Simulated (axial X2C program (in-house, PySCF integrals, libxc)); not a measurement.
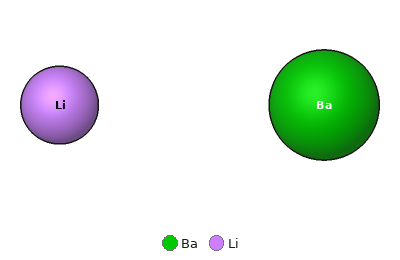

**Figure 1.** The molecule at the reference distance of 3.692 Å.

**Run report: BaLi, relativistic diatomic calculation**

BaLi, single determinant with Ω = 1/2. Computed at this level: PBE0, two-component X2C with atomic mean-field Coulomb and Gaunt terms, Ba dyall-cv3z, Li dyall-cv3z (cores contracted) (axial X2C program (in-house, PySCF integrals, libxc)).

Input:
```
{"zs": [56, 3], "q": 0, "bas": ["dyall-cv3z", "dyall-cv3z"], "levels": ["PBE0", "HF", "PBE50"], "cc": true, "r0": 3.29, "thr": -2.0, "nmax": 90, "npts": 10, "nst": 2, "ntry": 6}
```

The line is the task of a batch: nuclear charges, charge, bases, the levels to run, a first guess of the distance and further settings. This report covers PBE0 with spin-orbit coupling. The log is that of the reference distance 3.692 Å, started from orbitals converged before.

The run was one of a batch that the task file lists, launched with:
```bash
python <driver script> task.json out
```

The program's output:
```
two-component X2C + atomic mean field  PBE0
basis functions 186  fitting functions 907  grid points 5089
iter        total energy     max residual
   1      -8138.609908391     3.56e-05
   2      -8138.609908423     2.08e-05
   3      -8138.609908449     2.51e-05
   4      -8138.609908451     5.46e-06
converged
one-electron -11150.11393807  Coulomb 3194.10845777  exact exchange -49.64433899  xc functional -151.77801627  nuclear repulsion 24.07956973  atomic mean-field constant -5.26164262
```

The points of the curve:

```tsv
R (Å)	E (hartree)	dipole (D; origin at the first atom, positive when the second is positive)	highest filled (eV)	lowest empty (eV)
3.470	−8138.609022	−0.76	−3.06	−1.56
3.581	−8138.609718	−0.81	−3.09	−1.59
3.692	−8138.609908	−0.87	−3.12	−1.62
3.821	−8138.609641	−0.93	−3.15	−1.65
3.950	−8138.608994	−0.98	−3.18	−1.68
```

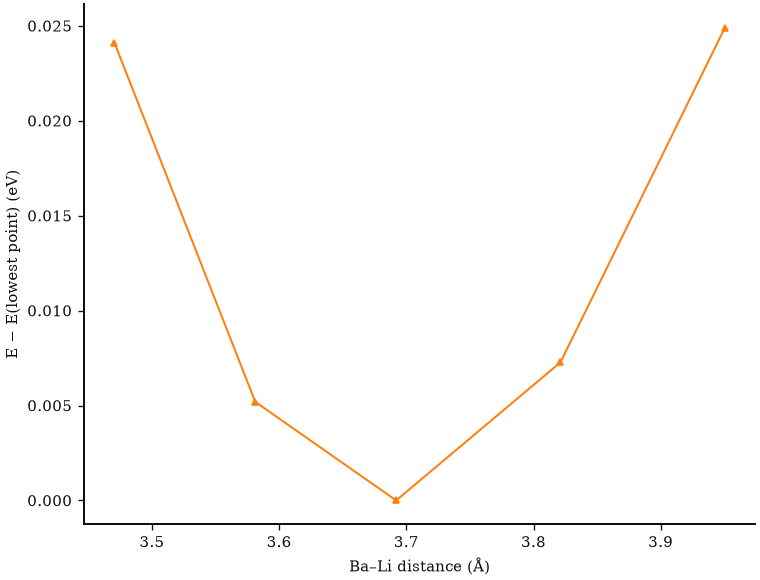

**Figure 2.** Energy at 5 bond lengths, for one set of occupations held fixed; the line joins the points. A polynomial of degree 3 through 5 points gives rₑ = 3.685 Å, ωₑ = 188.5 cm⁻¹ and Bₑ = 0.1859 cm⁻¹. The minimum lies 0.46 eV below Ba + Li, each computed as one determinant at the same level.

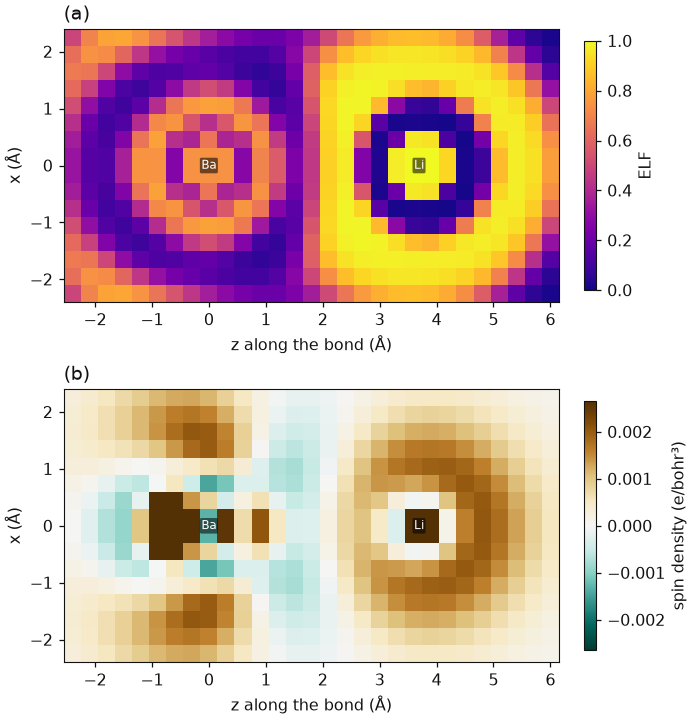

**Figure 3.** (a) electron localisation function; (b) spin density, in a plane that holds the axis, at 3.69 Å, on points 0.3 Å apart (one half computed, the other mirrored); the structure near the nuclei is finer than these points.

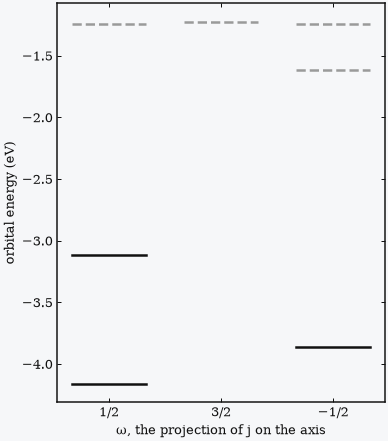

**Figure 4.** Orbital energies near the frontier at 3.69 Å, filled (solid) and empty (dashed). The highest filled spinor (1/2; 26 % Li s, 24 % Ba p) lies at −3.12 eV, the lowest empty one (−1/2; 33 % Ba p, 23 % Ba s) at −1.62 eV.

Summary:

- outcome: converged
- bond length rₑ: 3.685 Å
- ωₑ: 188.5 cm⁻¹
- energy at the minimum: −8138.60991 hartree
- depth below the fragments: 0.46 eV
- hardware: 1 thread of Intel Xeon @ 2.50GHz (Skylake/Cascade Lake), 16 GiB of memory available, shared host
- wall time: 5.2 s
- peak memory: 0.72 GiB

Remarks:

To bear in mind: 5 of the 10 points asked for were kept.
